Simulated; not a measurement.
B$_{2}$H$_{4}$S: several calculations on one system

## 1. Relaxation

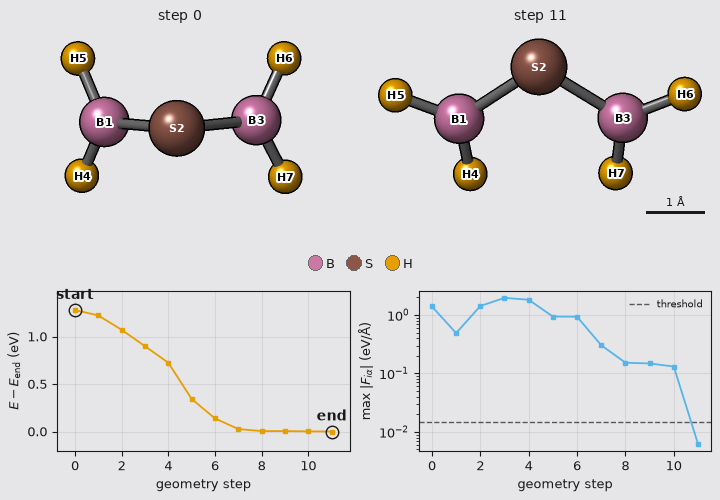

First and last geometry of a relaxation of B2H4S, with the history of the run. A ball-and-stick model, seen face on.

The run was meant to prepare an end point of a later path (torsion) calculation, from a guessed geometry; whether the relaxed structure still is that end point isn't judged here.

Theory: RKS CAM-B3LYP-D4/def2-SVP. Set-up: no spin polarisation; force threshold 0.015 eV/Å; at most 40 steps.

What do the curves and the structures tell?

Answer. It converged. The largest move after the best rigid fit is that of S2, 1.26 Å. Largest moves by element: S 1.26 Å, H 1.12 Å, B 0.12 Å. Near-neighbour distances that change, for instance: S2–B3 1.862 → 1.800 Å, B1–H4 1.163 → 1.200 Å, B1–H5 1.237 → 1.202 Å, B1–S2 1.835 → 1.800 Å. Bond angles that change, for instance: B1–S2–B3 90.8° → 103.9°, H4–B1–H5 116.8° → 122.6°, S2–B3–H6 121.2° → 117.0°. Among other motions, groups turn about S2–B3 by about 90°, B1–S2 by about 90°. After 11 geometry steps the energy has fallen by 1.279 eV. Largest force component: 1.4 eV/Å at the start, 0.0063 eV/Å at the end. The run took 19 s on 1 thread of Arm Neoverse V2 (shared host), peak memory 0.13 GiB.

## 2. Relaxation

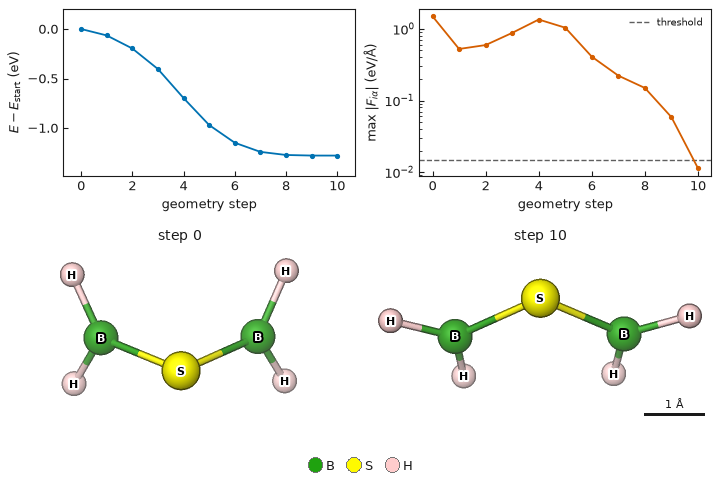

First and last geometry of a relaxation of B2H4S, with the history of the run. Style: ball-and-stick. Shown at a tilt.

The run was meant to prepare an end point of a later path (torsion) calculation, from a guessed geometry; whether the relaxed structure still is that end point isn't judged here.

Level of theory: RKS CAM-B3LYP-D4/def2-SVP. Settings: no spin polarisation; force threshold 0.015 eV/Å; at most 40 steps.

Read the history and describe the run.

Answer. It converged. Over 10 geometry steps the energy falls by 1.279 eV. Largest force component: 1.5 eV/Å at the start, 0.011 eV/Å at the end. The atom that moves furthest after the best rigid fit is the S atom (1.25 Å). Largest moves by element: S 1.25 Å, H 1.10 Å, B 0.12 Å. Some distances before and after: B–S 1.862 → 1.800 Å, B–H 1.163 → 1.201 Å, B–H 1.237 → 1.200 Å, B–S 1.835 → 1.800 Å. Among the angles between lasting bonds that change: B–S–B 90.8° → 103.9°, S–B–H 123.0° → 117.0°, H–B–H 116.8° → 122.6°. Among other motions, groups turn about B–S by about 90°, B–S by about 90°.

## 3. Path

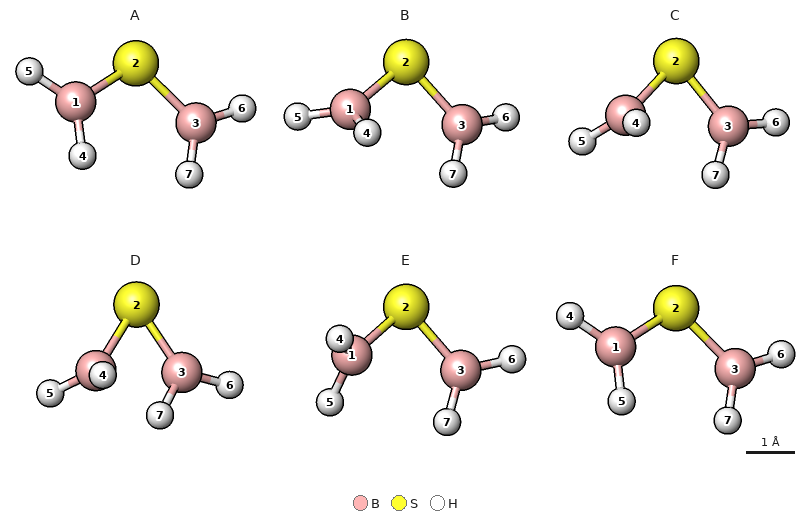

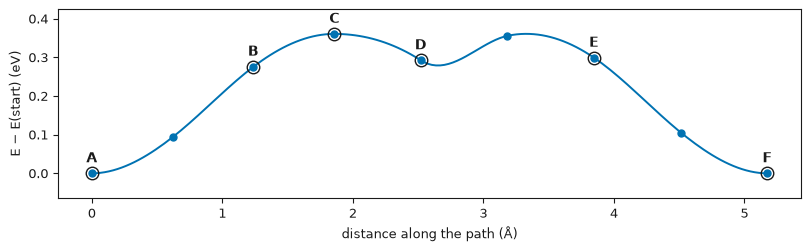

NEB run on B2H4S. Images are numbered from 0 (start) to 8 (end). Frames A to F are images 0, 2, 3, 4, 6, 8. The picture is a ball-and-stick view, seen at a tilt.

These are results of RKS CAM-B3LYP-D4/def2-SVP, not measurements. Run with 7 movable images; climbing image; force threshold 0.03 eV/Å; iteration limit 60; starting path by image-dependent pair potential.

> What happens along the path, and what is the barrier?

The two ends have the same energy, and the highest point, image 3, lies 0.36 eV above the start. The profile has 2 maxima (images 3, 5) with a dip at image 4 (+0.29 eV), so the process runs in steps. The path has more than one stage, and so few images may leave a stage unresolved. No bond forms or breaks between the ends. Among the angles between lasting bonds that change up to the highest image: B1–S2–B3 103.9° → 84.4°, S2–B3–H6 117.0° → 119.7°. The band converged in 26 iterations. The largest component of the band force went from 0.95 to 0.029 eV/Å. The climbing image converged on the top of the path. Its vibrational analysis gives one imaginary mode (223i cm⁻¹), as a transition state must have.
